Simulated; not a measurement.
# Electrostatic potential of Cs/Ag(111)

A slab of Cs/Ag(111) between vacuum on both sides (PBE, 6 × 6 k-points in the plane). The curve is the electrostatic potential energy of an electron, averaged over planes parallel to the surface; zero is the Fermi level.

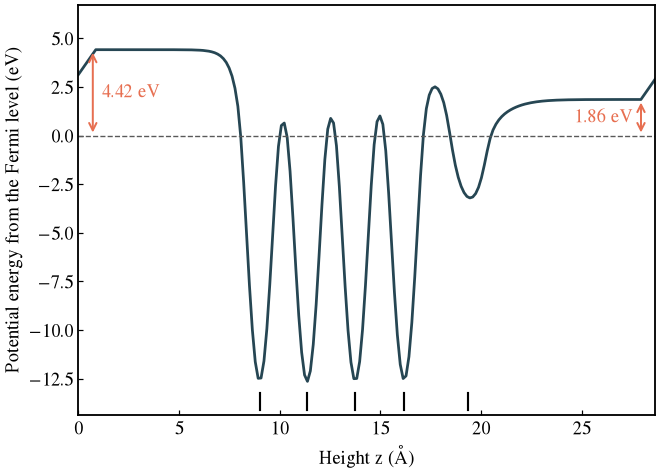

Away from the slab the potential is flat, and its height above the Fermi level is the work function: 1.86 eV on the upper face and 4.42 eV on the lower one. The difference of 2.56 eV is the step that the slab's dipole makes between its two sides. The kink at the cell's edge is the counter-step of the dipole correction. The ticks at the foot mark the five atomic layers, the adsorbate among them, 10.3 Å from the first to the last. There is one Cs atom to 29.0 Å² of surface. Cs sits on the upper face alone, in fcc hollows; whether it would rather sit elsewhere isn't told here. The lower face is bare. Near the atoms the curve depends on how their cores are smoothed; only its flat parts count here. With so few layers the work function can still change by about a tenth of an eV as the slab grows.

Unless a measurement is named, the values are calculated.

The run (relaxation of atoms and DOS, PBE, CsAg16, 17 atoms, k-mesh 6×6×1, cutoff 420 eV) took 2.8 min on 4 threads of Arm Neoverse V2, shared host.
